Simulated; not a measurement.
# Alloy of CsPbI3 and CsSnI3 (6 of 8 Pb sites exchanged), 40 atoms with displaced atoms

How much do forces and the gap depend on the functional when the atoms are displaced? Levels: PBEsol, HSE06 and r²SCAN.

Method: density functional theory, PAW datasets, plane waves.

## (1) The system as built

40 atoms (8 Cs, 6 Sn, 2 Pb, 24 I); a = 12.367 Å, b = 12.367 Å, c = 12.367 Å, α = 90.00°, β = 90.00°, γ = 90.00°. All atoms were shaken off their sites by about 0.05 Å along each axis.

The runs, in order: (2) PBEsol single point at the single k point (¼, ¼, ¼), on 4 threads of AMD EPYC 7R13; (3) HSE06 single point at the single k point (¼, ¼, ¼), on 1 × NVIDIA H100 80GB HBM3 with 4 threads of AMD EPYC 7R13; (4) r²SCAN single point at the single k point (¼, ¼, ¼), on 4 threads of AMD EPYC 7R13.

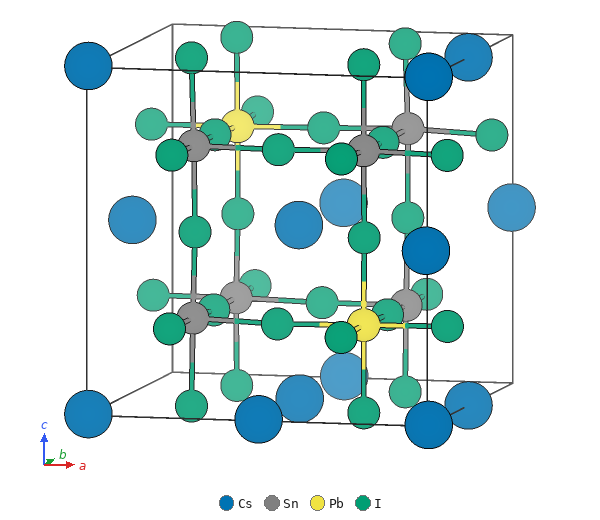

Start, viewed slightly off an axis; caesium blue, tin grey, lead yellow, iodine teal. Atoms on faces are repeated.

## (2) Single point with PBEsol

in.yaml reads:

```yaml
crystal:
  lattice:
    - [12.367366, 0.000000, 0.000000]
    - [0.000000, 12.367366, 0.000000]
    - [0.000000, 0.000000, 12.367366]
  atoms:
    - { symbol: Cs, position: [0.002591, 0.007029, 0.003082] }
    - { symbol: Cs, position: [0.995874, 0.001528, 0.503983] }
    - { symbol: Cs, position: [0.996081, 0.497671, 0.998022] }
    - { symbol: Cs, position: [0.007478, 0.501697, 0.499525] }
    - { symbol: Cs, position: [0.503747, 0.003080, 0.004096] }
    - { symbol: Cs, position: [0.503625, 0.996112, 0.502773] }
    - { symbol: Cs, position: [0.501800, 0.491143, 0.003274] }
    - { symbol: Cs, position: [0.495751, 0.505186, 0.499701] }
    - { symbol: Sn, position: [0.248625, 0.249559, 0.256247] }
    - { symbol: Sn, position: [0.251438, 0.250080, 0.751518] }
    - { symbol: Sn, position: [0.247736, 0.758334, 0.251833] }
    - { symbol: Sn, position: [0.750736, 0.248347, 0.753017] }
    - { symbol: Sn, position: [0.748951, 0.750316, 0.246526] }
    - { symbol: Sn, position: [0.755872, 0.745069, 0.754972] }
    - { symbol: Pb, position: [0.254302, 0.747785, 0.745920] }
    - { symbol: Pb, position: [0.750386, 0.249908, 0.252040] }
    - { symbol: I, position: [0.243217, 0.254594, 0.003081] }
    - { symbol: I, position: [0.253258, 0.255943, 0.503148] }
    - { symbol: I, position: [0.252191, 0.747558, 0.001334] }
    - { symbol: I, position: [0.253314, 0.756000, 0.493306] }
    - { symbol: I, position: [0.751293, 0.247238, 0.000250] }
    - { symbol: I, position: [0.751056, 0.253457, 0.502474] }
    - { symbol: I, position: [0.746298, 0.750991, 0.997734] }
    - { symbol: I, position: [0.754596, 0.748241, 0.498127] }
    - { symbol: I, position: [0.996696, 0.248684, 0.255956] }
    - { symbol: I, position: [0.996405, 0.247205, 0.747424] }
    - { symbol: I, position: [0.005677, 0.751904, 0.252109] }
    - { symbol: I, position: [0.000027, 0.754162, 0.743103] }
    - { symbol: I, position: [0.497442, 0.247301, 0.247681] }
    - { symbol: I, position: [0.498979, 0.253655, 0.747445] }
    - { symbol: I, position: [0.504032, 0.743853, 0.247335] }
    - { symbol: I, position: [0.504852, 0.758498, 0.747700] }
    - { symbol: I, position: [0.243067, 0.997875, 0.256543] }
    - { symbol: I, position: [0.249253, 0.001269, 0.755321] }
    - { symbol: I, position: [0.247981, 0.496100, 0.249333] }
    - { symbol: I, position: [0.248921, 0.506512, 0.751071] }
    - { symbol: I, position: [0.746500, 0.001820, 0.246953] }
    - { symbol: I, position: [0.746166, 0.006593, 0.759197] }
    - { symbol: I, position: [0.756378, 0.504250, 0.250223] }
    - { symbol: I, position: [0.744542, 0.498506, 0.745897] }
  symmetry: { detect: false }
kpoints:
  mp_grid: { grid: [1, 1, 1], shift: [0.25, 0.25, 0.25] }
hamiltonian:
  xc: pbesol
scf:
  occupations: { method: fermi_dirac, width: 0.01 }
output:
  forces: true
  eigenvalues: true
  stress: true
  populations: true
  eigenstates: { kpoints: [[0.25, 0.25, 0.25]], e_range: [-6.0, 6.0], localisation: true }
```

Started as:

```
$ dft run in.yaml --threads 4 --pin off --max-ram 42750MiB --runs-dir r --events-out ev --progress --plain
```

Output:

```text
Pseudopotentials: kind: paw
Functional definition: PBEsol
  exchange = pbesol_x
  correlation = pbesol_c
Crystal: 40 atoms, lattice volume = 1891.610 Å³
Basis set: ecut = 420 eV, 37121 PW (Γ), exchange–correlation on 180×180×180 points (8 copies of the dense FFT grid, shifted against one another)
Bands: 356, of which v1, the nominal top of the filled ones, is band 296 counted from 1 (295 counted from 0)
Symmetry: 1 space group operations
k-points: 1
Non-local potential: Cs, projectors of the file, l = 0: 3, l = 1: 2, l = 2: 2, l = 3: 2
Non-local potential: Sn, projectors of the file, l = 0: 2, l = 1: 2, l = 2: 2, l = 3: 2
Non-local potential: Pb, projectors of the file, l = 0: 2, l = 1: 2, l = 2: 2, l = 3: 2
Non-local potential: I, projectors of the file, l = 0: 2, l = 1: 2, l = 2: 2, l = 3: 2
PAW form: soft (Blöchl's): semilocal exchange-correlation on the pseudo side does not see the compensation charge
PAW frozen core: Cs, regenerated for the run's functional, and the local potential with it (the file was generated under x = pbe(κ = 0.804, μ = 0.2195149727645171), c = pbe(β = 0.06672455060314922))
PAW frozen core: Sn, regenerated for the run's functional, and the local potential with it (the file was generated under x = pbe(κ = 0.804, μ = 0.2195149727645171), c = pbe(β = 0.06672455060314922))
PAW frozen core: Pb, regenerated for the run's functional, and the local potential with it (the file was generated under x = pbe(κ = 0.804, μ = 0.2195149727645171), c = pbe(β = 0.06672455060314922))
PAW frozen core: I, regenerated for the run's functional, and the local potential with it (the file was generated under x = pbe(κ = 0.804, μ = 0.2195149727645171), c = pbe(β = 0.06672455060314922))
PAW one-centre angular grid: Cs, 194 points (default); XC on 64 Gauss nodes
PAW one-centre angular grid: Sn, 590 points (default); XC on 64 Gauss nodes
PAW one-centre angular grid: Pb, 590 points (default); XC on 64 Gauss nodes
PAW one-centre angular grid: I, 590 points (default); XC on 64 Gauss nodes
Initial density: superposition of atomic densities (neutral atoms: chi_scale 0, normalization atom), corrected by the library's trained network
Initial wavefunctions: pseudopotential atomic-orbital guess
Functional: x = pbesol(κ = 0.804, μ = 0.12345679012345678), c = pbesol(β = 0.046)
SCF iter   1: F=—  HF=-282307.768281 eV  |F-HF|=—  |Δ(HF+E_count)|=         —  Δρ=1.99e-3  dr2=1.33e-1  ethr=1.77e-3  ⟨swp⟩=8.0  Hψ=1576  notcnv=0  defer=5
preconditioner: auto → Resta (q_TF=auto, 2.248 Å⁻¹)  ε∞=3.0  [insulator: Δε(μ)=2.277 eV  Ē_g=9.599 eV  σ=0.010 eV  W_gap=1.00  n_scr=364 (ndim 8)  ℏωp=13.7 eV  f_vac=0.141  D(μ)=0.00/eV (n_scr^D=0)  ε∞_Penn≈3.0]
SCF iter   2: F=—  HF=-282307.724274 eV  |F-HF|=—  |Δ(HF+E_count)|=   4.40e-2  Δρ=1.17e-3  dr2=2.86e-2  ethr=2.25e-5  ⟨swp⟩=3.0  Hψ=588  notcnv=0  defer=55
SCF iter   3: F=—  HF=-282307.725036 eV  |F-HF|=—  |Δ(HF+E_count)|=   7.62e-4  Δρ=3.34e-4  dr2=2.01e-3  ethr=4.83e-6  ⟨swp⟩=3.0  Hψ=607  notcnv=0  defer=55
SCF iter   4: F=—  HF=-282307.724370 eV  |F-HF|=—  |Δ(HF+E_count)|=   6.66e-4  Δρ=1.28e-4  dr2=3.91e-4  ethr=3.39e-7  ⟨swp⟩=2.0  Hψ=597  notcnv=0  defer=55
SCF iter   5: F=—  HF=-282307.724691 eV  |F-HF|=—  |Δ(HF+E_count)|=   3.22e-4  Δρ=2.87e-5  dr2=2.76e-5  ethr=6.61e-8  ⟨swp⟩=2.0  Hψ=597  notcnv=0  defer=55
SCF iter   6: F=—  HF=-282307.726117 eV  |F-HF|=—  |Δ(HF+E_count)|=   1.43e-3  Δρ=1.07e-5  dr2=6.18e-6  ethr=4.67e-9  ⟨swp⟩=2.0  Hψ=597  notcnv=0  defer=55
SCF iter   7: F=—  HF=-282307.726119 eV  |F-HF|=—  |Δ(HF+E_count)|=   1.68e-6  Δρ=2.90e-6  dr2=2.72e-7  ethr=1.04e-9  ⟨swp⟩=2.0  Hψ=592  notcnv=0  defer=55
SCF iter   8: F=-282307.726119 eV  HF=-282307.726119 eV  |F-HF|=2.80e-8  |Δ(HF+E_count)|=   1.63e-7  Δρ=9.90e-7  dr2=5.10e-8  ethr=1.69e-11  ⟨swp⟩=16.0  Hψ=2300  notcnv=0
SCF 1 converged in 8 iterations: F = -282307.726119 eV  dr2 = 5.10e-8
NSCF: frozen V_eff on 1 k-points
SCF converged after 8 iterations
Free energy (F): -282307.726119 eV
Harris-Foulkes:  -282307.726119 eV  (|F-HF|=2.80e-8)
Internal energy: -282307.726119 eV  (E = F + TS)
E sigma→0 (E₀):  -282307.726119 eV
Fermi energy:    5.285578 eV
--- Per-component energies (eV) ---
  E_band       = -11275.697553
  E_kinetic    = 7361.275116
  E_local      = -70586.077254  (includes V_loc(G=0)·N_el)
  E_nonlocal   = -1364.888704
  E_hartree    = 35593.939752
  E_xc         = -7147.583989
  E_vxc        = -4935.306349  (∫ρ·V_xc dr)
  E_paw        = -198421.558631  (= ΣΔE_a)
  E_vpaw       = -12938.580949  (= ΣTr[D̂ρ^β])
  E_aug_tail   = 0.000439  (compensation charges beyond the density's cutoff)
  E_ewald      = -47755.710809
  E_core_change = 12.877962  (= ΣΔE_core)
  E_smearing   = -0.000000  (= −TS)
  E_closure    = 0.000000  (closes the sum)
  Σ components = -282307.726119   (vs F -282307.726119, Δ=0.00e0)
--- Forces (eV/Å), atoms counted from 1 ---
  atom   1  Cs     0.00750106    -0.00036543    -0.01038683
  atom   2  Cs    -0.01653911    -0.00819654     0.00341228
  atom   3  Cs     0.03248374     0.00081831     0.02521515
  atom   4  Cs    -0.02494406     0.00548885    -0.02159987
  atom   5  Cs    -0.00014039    -0.01757928    -0.02245065
  atom   6  Cs     0.02171927    -0.00544527     0.01810180
  atom   7  Cs    -0.02686140     0.01746867     0.01350741
  atom   8  Cs     0.02177266     0.00311375    -0.00512516
  atom   9  Sn     0.00292917     0.18011363    -0.15154415
  atom  10  Sn    -0.04324822    -0.03943179     0.09841349
  atom  11  Sn     0.12782485    -0.38218046    -0.26909926
  atom  12  Sn    -0.03566742     0.02683534    -0.08905891
  atom  13  Sn     0.05762935     0.00888173     0.22503071
  atom  14  Sn    -0.15818821     0.13305852    -0.30861818
  atom  15  Pb    -0.00243267     0.31191668     0.19102226
  atom  16  Pb    -0.12058635     0.10883200     0.03995199
  atom  17  I      0.00949306    -0.03387468    -0.02215508
  atom  18  I     -0.02364668    -0.02342667    -0.00105226
  atom  19  I     -0.01689830     0.03266750    -0.02600915
  atom  20  I      0.02821728    -0.02567977     0.17947478
  atom  21  I     -0.00199832     0.06791349    -0.10037903
  atom  22  I     -0.03934661    -0.04252172     0.12671550
  atom  23  I      0.05827677    -0.02825914     0.08270049
  atom  24  I     -0.02593335     0.04966596     0.01372096
  atom  25  I      0.32992390    -0.02414321    -0.00779380
  atom  26  I      0.15001021     0.03524146     0.02009070
  atom  27  I     -0.19432406     0.00208248    -0.03329515
  atom  28  I     -0.01475599    -0.02200563     0.03228350
  atom  29  I     -0.16710501     0.00588949     0.00289251
  atom  30  I     -0.06116489    -0.00558794     0.05022925
  atom  31  I     -0.04832778     0.03974144     0.01563995
  atom  32  I      0.06342840    -0.03929964    -0.03442661
  atom  33  I      0.04200210     0.16667126    -0.03464807
  atom  34  I      0.00150706     0.30195048    -0.01744111
  atom  35  I      0.00175192     0.09055572     0.04886532
  atom  36  I     -0.00100745    -0.56393227    -0.01651835
  atom  37  I      0.00417347    -0.22329033     0.01734781
  atom  38  I      0.02716738    -0.32003071    -0.05608857
  atom  39  I     -0.01885427     0.02416191    -0.04483523
  atom  40  I      0.05413628     0.19217990     0.06788151
  max |Σ_I F_I| component: 2.81e-5 eV/Å
--- Stress (GPa, compression-positive) ---
       -0.308682      -0.050067      -0.045933
       -0.050067      -0.240069      -0.051370
       -0.045933      -0.051370      -0.309128
  P = ⅓ Tr σ = -0.2860 GPa (-2.860 kbar)
--- Band table (eV) ---
  k-point 0: bands = ["-39.9967", "-39.9801", "-39.9516", "-39.9513", "-39.9488", "-39.9428", "-39.9364", "-39.9341", "-39.9163", "-39.9057", "-39.9045", "-39.9006", "-39.9003", "-39.8999", "-39.8975", "-39.8859", "-39.8811", "-39.8802", "-39.8759", "-39.8746", "-39.8737", "-39.8654", "-39.8616", "-39.8586", "-39.8579", "-39.8569", "-39.8554", "-39.8539", "-39.8458", "-39.8440", "-39.8434", "-39.8410", "-39.8403", "-39.8395", "-39.8390", "-39.8380", "-39.8378", "-39.8345", "-39.8335", "-39.8306", "-39.8299", "-39.8269", "-39.8247", "-39.8240", "-39.8217", "-39.8210", "-39.8209", "-39.8149", "-39.8142", "-39.8114", "-39.8098", "-39.8058", "-39.8038", "-39.8017", "-39.8013", "-39.7999", "-39.7997", "-39.7986", "-39.7966", "-39.7883", "-39.7875", "-39.7868", "-39.7862", "-39.7861", "-39.7848", "-39.7807", "-39.7794", "-39.7654", "-39.7644", "-39.7638", "-39.7636", "-39.7566", "-39.7558", "-39.7487", "-39.7478", "-39.7467", "-39.7411", "-39.7404", "-39.7353", "-39.7352", "-39.7345", "-39.7243", "-39.7236", "-39.7236", "-39.7231", "-39.7228", "-39.7224", "-39.7158", "-39.7150", "-39.7140", "-39.7132", "-39.7098", "-39.7076", "-39.7062", "-39.6964", "-39.6948", "-39.6932", "-39.6925", "-39.6903", "-39.6896", "-39.6895", "-39.6893", "-39.6889", "-39.6886", "-39.6731", "-39.6723", "-39.6709", "-39.6702", "-39.6701", "-39.6700", "-39.6548", "-39.6541", "-39.6485", "-39.6477", "-39.5972", "-39.5964", "-39.5861", "-39.5854", "-39.5628", "-39.5621", "-16.9601", "-16.9476", "-16.9337", "-16.9320", "-16.9230", "-16.9212", "-16.9193", "-16.9091", "-16.6791", "-16.6753", "-16.6581", "-16.6561", "-16.6559", "-16.6505", "-16.6462", "-16.6438", "-16.6380", "-16.6326", "-16.6299", "-16.6294", "-16.6227", "-16.6208", "-16.6191", "-16.6176", "-16.6107", "-16.6078", "-16.6067", "-16.6053", "-16.6022", "-16.6020", "-16.5963", "-16.5916", "-16.5854", "-16.5825", "-16.5746", "-16.5730", "-16.5728", "-16.5620", "-12.1129", "-12.1122", "-12.1070", "-12.0895", "-12.0362", "-12.0359", "-12.0286", "-12.0269", "-12.0251", "-12.0180", "-8.0275", "-7.9273", "-7.8946", "-7.8271", "-7.7723", "-7.7573", "-7.6735", "-7.6245", "-7.5317", "-7.5182", "-7.5132", "-7.5055", "-7.4958", "-7.4855", "-7.4684", "-7.4528", "-7.4310", "-7.4069", "-7.3577", "-7.3128", "-7.2949", "-7.2836", "-7.2630", "-7.2375", "-3.7330", "-3.7302", "-3.7244", "-3.7194", "-3.7178", "-3.7165", "-3.7067", "-3.7058", "-3.7036", "-3.7019", "-3.7005", "-3.6979", "-3.6954", "-3.6950", "-3.6934", "-3.6923", "-3.6896", "-3.6871", "-3.6856", "-3.6847", "-3.6813", "-3.6796", "-3.6745", "-3.6735", "-3.5829", "-3.4869", "-2.5598", "-2.5535", "-2.4705", "-2.0711", "-1.9673", "-1.6505", "0.7468", "0.7671", "0.8257", "0.8508", "0.8628", "0.9534", "0.9811", "1.0017", "1.0345", "1.0611", "1.0986", "1.1622", "1.8871", "1.8951", "1.9162", "1.9493", "2.0004", "2.0134", "2.0335", "2.0571", "2.0720", "2.0932", "2.1149", "2.1270", "2.3053", "2.3322", "2.3493", "2.3720", "2.3933", "2.4683", "2.4918", "2.5067", "2.5561", "2.5657", "2.5880", "2.7180", "2.7381", "2.7526", "2.7819", "2.8011", "2.8748", "2.8906", "2.8992", "2.9193", "2.9471", "2.9697", "2.9798", "3.0366", "3.0538", "3.0645", "3.0709", "3.0762", "3.0853", "3.0932", "3.1029", "3.1205", "3.1403", "3.1550", "3.1603", "3.3183", "3.4080", "3.4316", "3.4532", "3.4592", "3.4734", "3.4959", "3.5389", "3.5898", "3.6776", "3.9300", "4.0252", "4.1428", "6.4285", "6.4699", "6.6591", "6.7270", "6.7466", "6.8368", "6.8852", "6.8992", "6.9591", "6.9987", "7.0324", "7.0657", "7.8352", "8.5219", "8.5973", "8.6054", "8.6284", "8.6468", "8.6589", "8.7147", "8.7674", "8.7885", "8.9249", "8.9492", "8.9790", "9.0007", "9.0365", "9.0527", "9.0665", "9.0952", "9.1052", "9.1152", "9.1321", "9.1529", "9.2153", "9.2309", "9.2587", "9.3486", "9.3715", "9.3878", "9.4249", "9.4340", "9.4721", "9.4803", "9.5144", "9.5521", "9.5674", "9.5841", "9.6097", "9.6162", "9.6311", "9.6600", "9.6644", "9.6841", "9.6948", "9.8954", "9.9182", "9.9275", "10.0680", "10.0830"]
--- Löwdin populations: 40 sites ---
  site symbol       q [e]
     0     Cs      8.2678
     1     Cs      8.2687
     2     Cs      8.2663
     3     Cs      8.2688
     4     Cs      8.2679
     5     Cs      8.2666
     6     Cs      8.2672
     7     Cs      8.2683
     8     Sn     13.7383
     9     Sn     13.7377
    10     Sn     13.7390
    11     Sn     13.7386
    12     Sn     13.7386
    13     Sn     13.7372
    14     Pb     13.7148
    15     Pb     13.7153
    16      I     17.2911
    17      I     17.2598
    18      I     17.3023
    19      I     17.2657
    20      I     17.2833
    21      I     17.2875
    22      I     17.2474
    23      I     17.3026
    24      I     17.2780
    25      I     17.2785
    26      I     17.2701
    27      I     17.2763
    28      I     17.2892
    29      I     17.2733
    30      I     17.2790
    31      I     17.2897
    32      I     17.2464
    33      I     17.2872
    34      I     17.3003
    35      I     17.2722
    36      I     17.2833
    37      I     17.2837
    38      I     17.2838
    39      I     17.2657
  spilling = 0.002200 (of n_electrons = 592.000000)
```

It took 94 s on 4 threads of AMD EPYC 7R13, shared host; peak memory 5.3 GiB.

At the single k point (¼, ¼, ¼) the filled levels end at 4.143 eV and the empty ones begin at 6.428 eV, a spacing of 2.29 eV.

Frontier states and how far they spread:

```
level (eV)  spin  filling  atoms sharing it  main element  its share  largest atom
     -0.21  both     2.00              25.1             I       0.66             –
     -0.12  both     2.00              24.4             I       0.65             –
      0.00  both     2.00              25.2             I       0.55             –
      2.29  both     0.00              18.5            Sn       0.47             –
      2.33  both     0.00              18.5            Sn       0.49    Sn9 (0.10)
      2.52  both     0.00              14.5            Sn       0.60   Sn13 (0.11)
      2.58  both     0.00              17.3            Sn       0.47   Sn14 (0.11)
      2.60  both     0.00              16.9            Sn       0.47   Sn12 (0.12)
```

Root-mean-square force by element: Cs 0.03, Sn 0.29, Pb 0.28, I 0.20 eV/Å; the largest is 0.56 eV/Å.

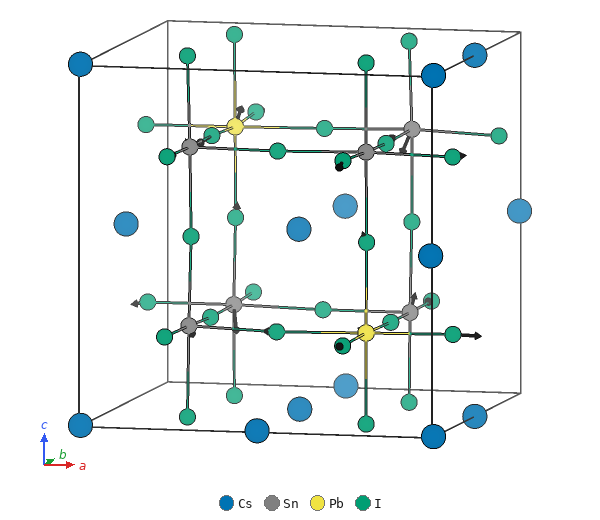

Forces as black arrows, 3.19 Å for 1 eV/Å.

[end of part 1 of 3]
